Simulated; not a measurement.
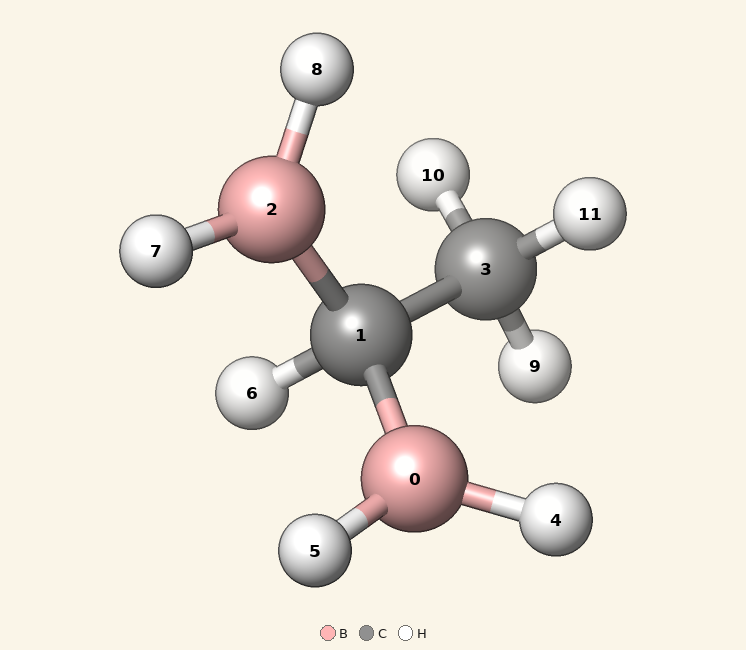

Starting geometry of the run. Atoms are numbered from 0, in the order of the input.

Input:

```yaml
crystal:
  periodic: [false, false, false]
  atoms:
    - {symbol: B, position_ang: [-1.092199, 1.029959, -0.223819]}
    - {symbol: C, position_ang: [0.185918, 0.218970, 0.105212]}
    - {symbol: B, position_ang: [-0.098194, -0.526587, 1.432972]}
    - {symbol: C, position_ang: [0.844965, -0.561839, -1.023755]}
    - {symbol: H, position_ang: [-1.654381, 0.882482, -1.272497]}
    - {symbol: H, position_ang: [-1.532879, 1.811486, 0.567939]}
    - {symbol: H, position_ang: [0.817166, 1.045231, 0.502558]}
    - {symbol: H, position_ang: [-0.427965, 0.081653, 2.409274]}
    - {symbol: H, position_ang: [0.006734, -1.719256, 1.496688]}
    - {symbol: H, position_ang: [1.069751, 0.073251, -1.883964]}
    - {symbol: H, position_ang: [1.777196, -1.034265, -0.705032]}
    - {symbol: H, position_ang: [0.180889, -1.356283, -1.371576]}
basis:
  gaussian: {orbitals: "6-31G*"}
hamiltonian: {xc: {name: revPBE}}
md: {timestep: 0.5 fs, n_steps: 50, ensemble: nvt_langevin, temperature: 1000, initial_velocities: maxwell_boltzmann, friction: 0.01, seed: 59}
```

Command:

```sh
dft run in.yaml --threads 2 --pin off --events-out ev --progress --plain --max-ram 4352MiB
```

What the program printed (its end):

```
mean field -3553.71107842 eV, -130.5964733401 hartree, gradient 3.2e-5 eV, S^2 0.000000; 1 other end points of the search recorded, 0 dependent functions left out
the calculation of the forces begins
reference -3553.71111272 eV, -130.5964746006 hartree; 15, 15 occupied and 61, 61 virtual orbitals, 976 factors
md step    50: t =    25.00 fs  T =   618.7 K  F+E_penalty+E_count = -3553.71107842 eV  E_kin = 0.959686 eV  (28 SCF iters)
Total energy: -3553.71111272 eV, -130.5964746006 hartree
Atom 0 at    -1.233121     0.913434    -0.111554 Å, force     0.864466    -1.452266     0.024664 eV/Å
Atom 1 at     0.236484     0.112841     0.103218 Å, force    -2.008070     0.157453    -1.563526 eV/Å
Atom 2 at    -0.225222    -0.464381     1.405458 Å, force     1.600946     0.831370     2.313044 eV/Å
Atom 3 at     0.905217    -0.575057    -1.126168 Å, force    -4.693997    -0.072491     0.198339 eV/Å
Atom 4 at    -1.536997     0.999246    -1.271127 Å, force    -0.011405     0.286496    -0.087038 eV/Å
Atom 5 at    -1.953240     1.370232     0.752875 Å, force     0.442239     0.038334    -0.034195 eV/Å
Atom 6 at     0.381781     1.236705    -0.018616 Å, force     0.693886     0.626787     0.571328 eV/Å
Atom 7 at     0.035649     0.039336     2.547362 Å, force    -0.768539     0.249048    -1.163463 eV/Å
Atom 8 at    -0.600570    -1.557988     1.567958 Å, force    -0.441891    -1.082731    -0.490126 eV/Å
Atom 9 at     0.657080    -0.042833    -2.040830 Å, force     0.035233     0.288901    -0.534064 eV/Å
Atom 10 at     1.896123    -0.584348    -0.973999 Å, force     4.296419    -0.065891     0.496758 eV/Å
Atom 11 at     0.561553    -1.621862    -1.265265 Å, force    -0.009286     0.194989     0.268279 eV/Å
Dipole moment:     0.082285     0.137997    -0.347637 e Å
```

The calculation finished and met its thresholds.

Run time: the run behind this (12 atoms in its input) needed 68 s on 2 threads of Arm Neoverse V1. The host was shared with other jobs. The program was a development build.
